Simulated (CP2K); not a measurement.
**GaNH3 (SMILES [NH2][GaH]): U-revPBE-D3(BJ)/TZV2P-MOLOPT-PBE-GTH (core potential)**

What is the vertical doublet–quartet gap of GaNH3 at U-revPBE-D3(BJ)/TZV2P-MOLOPT-PBE-GTH (core potential)? 

Program for the calculation: CP2K 2026.2.

1 further run of the same task is left out (set aside as unsound or not needed).

## Step 1: The system as given

The species is GaNH3 (5 atoms), meant as a doublet with charge 0. SMILES: `[NH2][GaH]`. Geometry: relaxed at PBE0-D4/def2-TZVP. This is one conformer, not always the lowest.

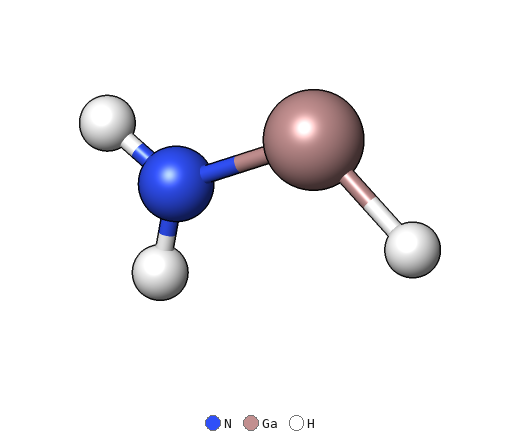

The structure, seen from a chosen angle (nitrogen blue, gallium pink, hydrogen white).

## Step 2: A single-point energy at U-revPBE-D3(BJ)/TZV2P-MOLOPT-PBE-GTH (core potential)

Input file qs.inp:

```
&GLOBAL
  PROJECT qs
  RUN_TYPE ENERGY
  PRINT_LEVEL MEDIUM
&END GLOBAL

&FORCE_EVAL
  METHOD QS
  &DFT
    BASIS_SET_FILE_NAME BASIS_MOLOPT_UZH
    POTENTIAL_FILE_NAME POTENTIAL_UZH
    MULTIPLICITY 2
    UKS T
    &QS
      METHOD GPW
      EPS_DEFAULT 1.0E-10
    &END QS
    &MGRID
      CUTOFF 400
      REL_CUTOFF 50
      NGRIDS 4
    &END MGRID
    ! cluster boundary conditions
    &POISSON
      PERIODIC NONE
      POISSON_SOLVER MULTIPOLE
    &END POISSON
    &SCF
      SCF_GUESS ATOMIC
      EPS_SCF 1.0E-06
      MAX_SCF 40
      &OT
        MINIMIZER DIIS
        PRECONDITIONER FULL_ALL
      &END OT
      &OUTER_SCF
        EPS_SCF 1.0E-06
        MAX_SCF 5
      &END OUTER_SCF
    &END SCF
    ! functional
    &XC
      &XC_FUNCTIONAL
        &PBE
          PARAMETRIZATION REVPBE
        &END PBE
      &END XC_FUNCTIONAL
      &VDW_POTENTIAL
        POTENTIAL_TYPE PAIR_POTENTIAL
        &PAIR_POTENTIAL
          TYPE DFTD3(BJ)
          PARAMETER_FILE_NAME dftd3.dat
          REFERENCE_FUNCTIONAL revPBE
          R_CUTOFF 15
        &END PAIR_POTENTIAL
      &END VDW_POTENTIAL
    &END XC
    &PRINT
      &MOMENTS
        PERIODIC F
        REFERENCE COM
        MAX_MOMENT 1
      &END MOMENTS
      &MO_CUBES
        NLUMO 3
        NHOMO -1
        WRITE_CUBE F
      &END MO_CUBES
      &HIRSHFELD OFF
      &END HIRSHFELD
    &END PRINT
  &END DFT
  ! atoms, cell and kinds
  &SUBSYS
    ! vacuum box
    &CELL
      ABC 8.8 10.7 8.2
      PERIODIC NONE
    &END CELL
    &COORD
      N     -0.211900    -0.684000     0.064700
      Ga     0.815500     0.782900     0.417000
      H     -0.946800    -0.701300    -0.625100
      H     -0.115200    -1.569300     0.532000
      H      0.508200     2.097900    -0.430100
    &END COORD
    &TOPOLOGY
      &CENTER_COORDINATES
      &END CENTER_COORDINATES
    &END TOPOLOGY
    &KIND N
      BASIS_SET TZV2P-MOLOPT-PBE-GTH-q5
      POTENTIAL GTH-PBE-q5
    &END KIND
    &KIND Ga
      BASIS_SET TZV2P-MOLOPT-PBE-GTH-q13
      POTENTIAL GTH-PBE-q13
    &END KIND
    &KIND H
      BASIS_SET TZV2P-MOLOPT-PBE-GTH-q1
      POTENTIAL GTH-PBE-q1
    &END KIND
  &END SUBSYS
&END FORCE_EVAL
```

Launch:

```sh
$ OMP_NUM_THREADS=1 cp2k.psmp qs.inp > qs.out
```

Output:

```text
CP2K| version string:                                       CP2K version 2026.2
[...]
 GLOBAL| Method name                                                        CP2K
[...]
 GLOBAL| Run type                                                         ENERGY
[...]
 DFT| Spin unrestricted (spin-polarized) Kohn-Sham calculation               UKS
 DFT| Multiplicity                                                             2
[...]
 DFT| Charge                                                                   0
[...]
 FUNCTIONAL| PBE:
[...]
 QS| Method:                                                                 GPW
[...]
 QS| Density cutoff [a.u.]:                                                200.0
[...]
 QS| Relative density cutoff [a.u.]:                                        25.0
[...]
                             - Atoms:                                          5
[...]
                             - Spherical basis functions:                    112
[...]
 Number of electrons:                                                         11
[...]
     1 OT DIIS     0.15E+00    1.3     0.07652417       -84.7491241862 -8.47E+01
[...]
    23 OT DIIS     0.15E+00    1.4     0.00000094       -86.3187247727 -1.37E-09
  *** SCF run converged in    23 steps ***
[...]
  Overlap energy of the core charge distribution:               0.00000030659285
  Self energy of the core charge distribution:               -126.36030186896242
  Core Hamiltonian energy:                                     38.08162463746264
  Hartree energy:                                              15.78415939209376
  Exchange-correlation energy:                                -13.81868173808420
  Dispersion energy:                                           -0.00552550177030
  Total energy:                                               -86.31872477266768
[...]
                     Mulliken Population Analysis
 #  Atom  Element  Kind  Atomic population (alpha,beta) Net charge  Spin moment
       1     N        1         2.644142     2.636419    -0.280561     0.007723
       2     Ga       2         6.813645     6.003986     0.182369     0.809659
       3     H        3         0.469536     0.448362     0.082103     0.021174
       4     H        3         0.456170     0.466037     0.077794    -0.009867
       5     H        3         0.616508     0.445196    -0.061704     0.171311
 # Total charge and spin       11.000000    10.000000    -0.000000     1.000000
[...]
  Dipole moment [Debye]
    X= -0.5115827E+00 Y= -0.8643721E+00 Z= -0.1164141E+00  Total=      1.0111420
[...]
 WARNING : did not converge in ot_eigensolver
 number of iterations          299  exceeded maximum
 current gradient / target gradient   8.1840044218334197E-004  /    1.0000000000000001E-005
[...]
 WARNING : did not converge in ot_eigensolver
 number of iterations          299  exceeded maximum
 current gradient / target gradient   4.7610805127772592E-004  /    1.0000000000000001E-005
[...]
 HOMO - LUMO gap [eV] :    2.825672
 ENERGY| Total FORCE_EVAL ( QS ) energy [hartree]            -86.318724772667679
[...]
```

It took 36 s on 1 thread of Arm Neoverse V2, shared host; peak memory 0.81 GiB.

## Step 3: The quartet

Input file gas.inp:

```
&GLOBAL
   PROJECT gas
   RUN_TYPE ENERGY
   PRINT_LEVEL MEDIUM
&END GLOBAL
&FORCE_EVAL
   METHOD QUICKSTEP
   &DFT
      BASIS_SET_FILE_NAME BASIS_MOLOPT_UZH
      POTENTIAL_FILE_NAME POTENTIAL_UZH
      CHARGE 0
      MULTIPLICITY 4
      LSD T
      # Quickstep
      &QS
         METHOD GPW
         EPS_DEFAULT 1.0E-10
      &END QS
      &MGRID
         CUTOFF 400
         REL_CUTOFF 50
         NGRIDS 4
      &END MGRID
      # cluster boundary conditions
      &POISSON
         PERIODIC NONE
         POISSON_SOLVER MULTIPOLE
      &END POISSON
      # SCF settings
      &SCF
         SCF_GUESS ATOMIC
         EPS_SCF 1.0E-06
         MAX_SCF 40
         &OT ON
            MINIMIZER DIIS
            PRECONDITIONER FULL_ALL
         &END OT
         &OUTER_SCF
            EPS_SCF 1.0E-06
            MAX_SCF 8
         &END OUTER_SCF
      &END SCF
      &XC
         &XC_FUNCTIONAL
            &PBE
               PARAMETRIZATION REVPBE
            &END PBE
         &END XC_FUNCTIONAL
         &VDW_POTENTIAL
            POTENTIAL_TYPE PAIR_POTENTIAL
            &PAIR_POTENTIAL
               TYPE DFTD3(BJ)
               PARAMETER_FILE_NAME dftd3.dat
               REFERENCE_FUNCTIONAL revPBE
               R_CUTOFF 15
            &END PAIR_POTENTIAL
         &END VDW_POTENTIAL
      &END XC
      &PRINT
         &MOMENTS
            PERIODIC F
            REFERENCE COM
            MAX_MOMENT 1
         &END MOMENTS
         &MO_CUBES
            NLUMO 3
            NHOMO -1
            WRITE_CUBE F
         &END MO_CUBES
         &HIRSHFELD OFF
         &END HIRSHFELD
      &END PRINT
   &END DFT
   &SUBSYS
      &CELL
         ABC [angstrom] 8.8 10.7 8.2
         PERIODIC NONE
      &END CELL
      &COORD
         N      4.253750     4.401700     4.211250
         Ga     5.281150     5.868600     4.563550
         H      3.518850     4.384400     3.521450
         H      4.350450     3.516400     4.678550
         H      4.973850     7.183600     3.716450
      &END COORD
      &KIND N
         BASIS_SET TZV2P-MOLOPT-PBE-GTH-q5
         POTENTIAL GTH-PBE-q5
      &END KIND
      &KIND Ga
         BASIS_SET TZV2P-MOLOPT-PBE-GTH-q13
         POTENTIAL GTH-PBE-q13
      &END KIND
      &KIND H
         BASIS_SET TZV2P-MOLOPT-PBE-GTH-q1
         POTENTIAL GTH-PBE-q1
      &END KIND
   &END SUBSYS
&END FORCE_EVAL
```

Launch:

```sh
$ OMP_NUM_THREADS=1 cp2k.psmp -i gas.inp -o gas.out
```

Output, shortened:

```text
CP2K| version string:                                       CP2K version 2026.2
[...]
 GLOBAL| Method name                                                        CP2K
[...]
 GLOBAL| Run type                                                         ENERGY
[...]
 DFT| Spin unrestricted (spin-polarized) Kohn-Sham calculation               UKS
 DFT| Multiplicity                                                             4
[...]
 DFT| Charge                                                                   0
[...]
 FUNCTIONAL| PBE:
[...]
 QS| Method:                                                                 GPW
[...]
 QS| Density cutoff [a.u.]:                                                200.0
[...]
 QS| Relative density cutoff [a.u.]:                                        25.0
[...]
                             - Atoms:                                          5
[...]
                             - Spherical basis functions:                    112
[...]
 Number of electrons:                                                         12
[...]
     1 OT DIIS     0.15E+00    1.3     0.07229712       -84.8519550987 -8.49E+01
[...]
    31 OT DIIS     0.15E+00    1.5     0.00000099       -86.1502564195 -2.75E-09
  *** SCF run converged in    31 steps ***
[...]
  Overlap energy of the core charge distribution:               0.00000030659285
  Self energy of the core charge distribution:               -126.36030186896242
  Core Hamiltonian energy:                                     38.12234310269027
  Hartree energy:                                              15.88006193699806
  Exchange-correlation energy:                                -13.78683439501840
  Dispersion energy:                                           -0.00552550177030
  Total energy:                                               -86.15025641946993
[...]
                     Mulliken Population Analysis
 #  Atom  Element  Kind  Atomic population (alpha,beta) Net charge  Spin moment
       1     N        1         2.854227     1.919299     0.226474     0.934928
       2     Ga       2         7.658888     5.790723    -0.449611     1.868164
       3     H        3         0.462786     0.417785     0.119429     0.045001
[...]
  Dipole moment [Debye]
    X= -0.3450205E+01 Y= -0.4809589E+01 Z= -0.1153247E+01  Total=      6.0304257
[...]
 HOMO - LUMO gap [eV] :    0.537151
 ENERGY| Total FORCE_EVAL ( QS ) energy [hartree]            -86.150256419469926
[...]
```

Wall time 48 s (1 thread of Arm Neoverse V2, shared host); peak memory 0.81 GiB.

## Step 4: What came out

Level: U-revPBE-D3(BJ)/TZV2P-MOLOPT-PBE-GTH (core potential).

```
                                        quantity          value
                           doublet: total energy   -86.31872 Eh
                          doublet: dipole moment         1.01 D
     doublet: HOMO energy (highest over α and β)       -4.58 eV
      doublet: LUMO energy (lowest over α and β)       -3.14 eV
                      doublet: dispersion energy  -14.51 kJ/mol
                                   doublet: ⟨S²⟩          0.753
                           quartet: total energy   -86.15026 Eh
                          quartet: dipole moment         6.03 D
     quartet: HOMO energy (highest over α and β)       -2.06 eV
                      quartet: dispersion energy  -14.51 kJ/mol
                                   quartet: ⟨S²⟩          3.755
vertical energy of the quartet above the doublet       4.584 eV
```

**Reading.** At this shape the quartet lies 4.58 eV (442 kJ/mol) above the doublet.
